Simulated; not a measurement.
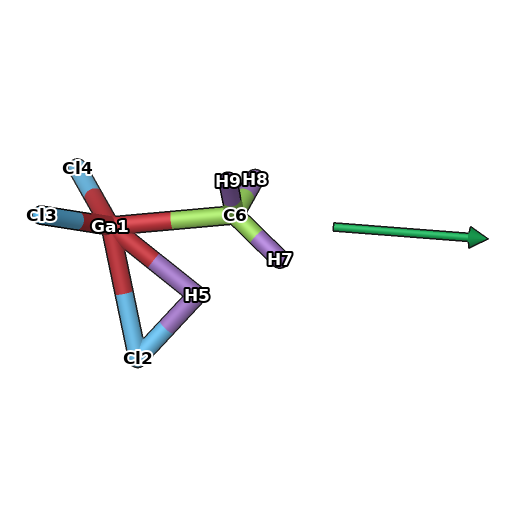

The arrow beside the molecule shows the direction of the dipole moment, from the negative to the positive end (its length means nothing). Geometry: start. Properties computed with RKS PBE0-D4/def2-SVP.

Question: Estimate the dipole moment.

Answer: 3.18 D; it points from the side of Cl3, Cl4 to the side of H7 (the outermost atoms at the two ends).

A run of the PBE0-D4/def2-SVP calculation behind this (9 atoms in its input) needed 41 s of wall time on 8 threads of Arm Neoverse V2. The host was shared with other jobs. The program was a development build.
